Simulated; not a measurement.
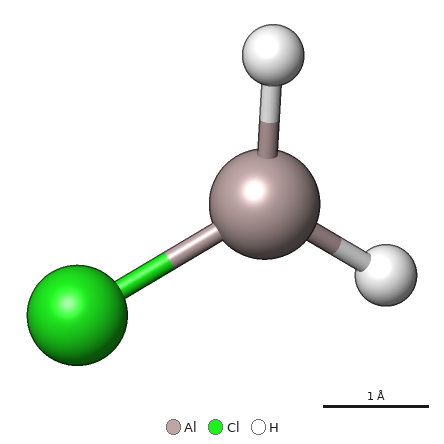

The structure as it stands in the input.

Input file:

```yaml
crystal:
  periodic: [false, false, false]
  atoms:
    - {symbol: Al, position_ang: [-0.090277, -0.004227, -0.126565]}
    - {symbol: Cl, position_ang: [1.271745, -0.146038, 1.461803]}
    - {symbol: H, position_ang: [-1.335026, -0.969337, -0.106255]}
    - {symbol: H, position_ang: [0.209159, 1.059301, -1.249284]}
basis:
  gaussian: {orbitals: def2-SVP}
hamiltonian: {xc: {name: revPBE}}
md: {timestep: 1 fs, n_steps: 30, ensemble: nve, temperature: 500, initial_velocities: maxwell_boltzmann, seed: 441}
```

It was started with:

```sh
dft run in.yaml --threads 4 --pin off --events-out ev --progress --plain --max-ram 10444MiB
```

Output (its end):

```
mean field -19143.62059237 eV, -703.5150807575 hartree, gradient 1.3e-5 eV, S^2 0.000000; 0 other end points of the search recorded, 0 dependent functions left out
the calculation of the forces begins
reference -19143.62063302 eV, -703.5150822512 hartree; 16, 16 occupied and 30, 30 virtual orbitals, 504 factors
md step    28: t =    28.00 fs  T =   452.1 K  F+E_penalty+E_count = -19143.62059237 eV  E_kin = 0.116886 eV  conserved = -19143.50370590 eV  (25 SCF iters)
these checks for a lower state are left out or cut short: starts, cluster_reference, orbital_swaps, neighbouring_geometries, increment
504 factors; their error is unknown
mean field -19143.61116679 eV, -703.5147343739 hartree, gradient 1.3e-5 eV, S^2 0.000000; 0 other end points of the search recorded, 0 dependent functions left out
the calculation of the forces begins
reference -19143.61120743 eV, -703.5147358675 hartree; 16, 16 occupied and 30, 30 virtual orbitals, 504 factors
md step    29: t =    29.00 fs  T =   416.6 K  F+E_penalty+E_count = -19143.61116679 eV  E_kin = 0.107703 eV  conserved = -19143.50346371 eV  (25 SCF iters)
these checks for a lower state are left out or cut short: starts, cluster_reference, orbital_swaps, neighbouring_geometries, increment
504 factors; their error is unknown
mean field -19143.58993644 eV, -703.5139541729 hartree, gradient 1.4e-5 eV, S^2 0.000000; 0 other end points of the search recorded, 0 dependent functions left out
the calculation of the forces begins
reference -19143.58997709 eV, -703.5139556668 hartree; 16, 16 occupied and 30, 30 virtual orbitals, 504 factors
504 factors; their error is unknown
mean field -19143.58993644 eV, -703.5139541729 hartree, gradient 1.3e-5 eV, S^2 0.000000; 1 other end points of the search recorded, 0 dependent functions left out
the calculation of the forces begins
reference -19143.58997709 eV, -703.5139556668 hartree; 16, 16 occupied and 30, 30 virtual orbitals, 504 factors
md step    30: t =    30.00 fs  T =   337.3 K  F+E_penalty+E_count = -19143.58993644 eV  E_kin = 0.087199 eV  conserved = -19143.50273771 eV  (21 SCF iters)
Total energy: -19143.58997709 eV, -703.5139556668 hartree
Atom 0 at    -0.114706    -0.004362    -0.148337 Å, force     0.611492     0.035784     0.513910 eV/Å
Atom 1 at     1.292761    -0.146722     1.483158 Å, force    -0.353349    -0.006433    -0.333342 eV/Å
Atom 2 at    -1.364770    -0.909502    -0.248387 Å, force    -0.500778    -0.507610     0.185861 eV/Å
Atom 3 at     0.153692     1.027135    -1.275424 Å, force     0.242635     0.478258    -0.366429 eV/Å
Dipole moment:    -0.163488     0.005869    -0.158886 e Å
```

The run converged.

The calculation behind this (4 atoms in its input) took 7.5 s of wall time on 4 threads of Arm Neoverse V1. The host was shared, so the time is rough. The program was a development build.
